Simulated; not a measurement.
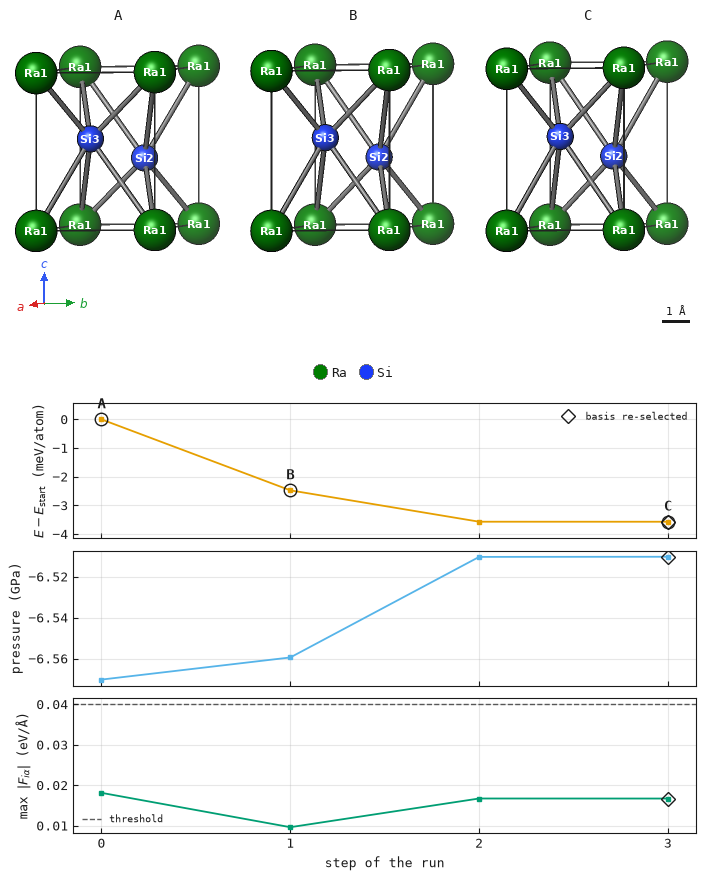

Frames of a relaxation of a crystal of RaSi2 (built on the BaSi2-type type) (coarse preliminary run), marked on the history of the run. The picture is a ball-and-stick view of the cell of the calculation, seen from a free direction.

Method: DFT PBE, scalar-relativistic, plane waves, PAW.

Input
```yaml
crystal:
  lattice:
    - [4.4837976214, -1.0e-10, 0.0]
    - [-2.2418988106, 3.8830826456, 0.0]
    - [0.0, 0.0, 5.905276407]
  atoms:
    - { symbol: Ra, position: [0.0, 0.0, 0.0] }
    - { symbol: Si, position: [0.3333333333, 0.6666666667, 0.432] }
    - { symbol: Si, position: [0.6666666667, 0.3333333333, 0.568] }
basis:
  ecutwfc: 600
  ecutrho_ratio: 5
kpoints:
  mp_grid: { grid: [6, 6, 4] }
hamiltonian:
  xc: pbe
scf:
  occupations: { method: gaussian, width: 0.05 }
output:
  forces: true
  stress: true
  eigenvalues: true
relax:
  f_tol: 0.04
  max_steps: 40
  cell: { stress_tol: 0.4, fix: [volume] }
```

Launched with:
```bash
dft run input.yaml --threads 2 --pin off --max-ram 3072MiB --backend cpu --events-out ev --progress --plain --runs-dir out
```

Describe the path.

The atoms keep their places relative to the cell (all moves are under 0.005 Å). The drawn cell changes at constant volume: a = b 4.484 → 4.425 Å (−1.3 %), c 5.905 → 6.063 Å (+2.7 %). Among the contacts that change: Ra1–Si2 4.237 → 4.288 Å, Ra1–Si2 (another image) 3.634 → 3.659 Å. The space group stays P-3m1 (No. 164). Over 2 accepted moves (3 points after the start) the energy falls by 3.6 meV per atom. Largest force component: 0.018 eV/Å at the start, 0.017 eV/Å at the end. The pressure goes from −6.57 to −6.51 GPa. The SCF was repeated once at an unchanged geometry on a basis and grid sized afresh for the cell, which shifted the energy by less than 0.05 meV per atom at most. The run took roughly 30 core-seconds on a shared host. From step 0 to 1: energy −2.5 meV per atom. From step 1 to 3: energy −1.1 meV per atom.

```json
{"step": "0", "E − E(0), meV/atom": "0.00", "largest force component, eV/Å": "0.0181", "pressure, GPa": "-6.57", "note": ""}
{"step": "1", "E − E(0), meV/atom": "-2.47", "largest force component, eV/Å": "0.0096", "pressure, GPa": "-6.56", "note": ""}
{"step": "2", "E − E(0), meV/atom": "-3.57", "largest force component, eV/Å": "0.0167", "pressure, GPa": "-6.51", "note": ""}
{"step": "3", "E − E(0), meV/atom": "-3.57", "largest force component, eV/Å": "0.0167", "pressure, GPa": "-6.51", "note": "same geometry, new basis"}
```
